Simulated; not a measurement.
# How the atoms of BeSe vibrate

BeSe (space group P6₃mc, No. 186). Drawn are three of the zone-centre modes. The arrows give direction and relative size of each atom's displacement. Modes computed with PBEsol by linear response (a plane-wave cutoff of 420 eV and 6 × 6 × 4 k-points), at the computed lattice constants.

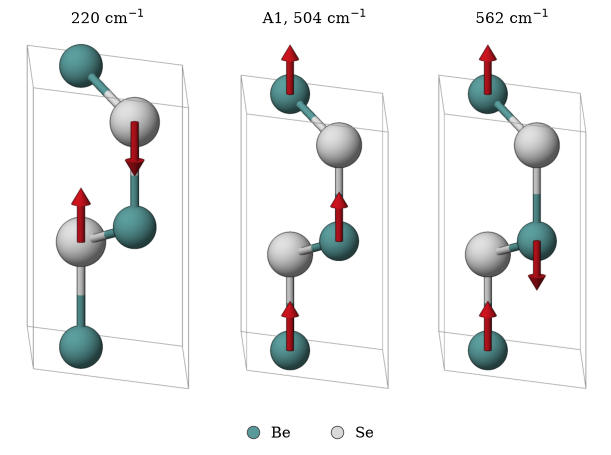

The mode at 220 cm⁻¹: Se has 100 % of the kinetic energy. The A1 mode at 504 cm⁻¹: Be has 90 % of the kinetic energy. It is active in infrared absorption and Raman scattering. The mode at 562 cm⁻¹: only Be atoms move. For polar vibrations these are the transverse frequencies; the longitudinal partner, which the crystal's own electric field lifts, lies higher.

This is a hypothetical crystal: its structure was drawn up for calculations, not measured.

Measured cost: 2.9 min on 4 threads of Arm Neoverse V2, shared host (DFPT phonons and Raman tensors, PBEsol, BeSe, 4 atoms, k-mesh 6×6×4, cutoff 420 eV).
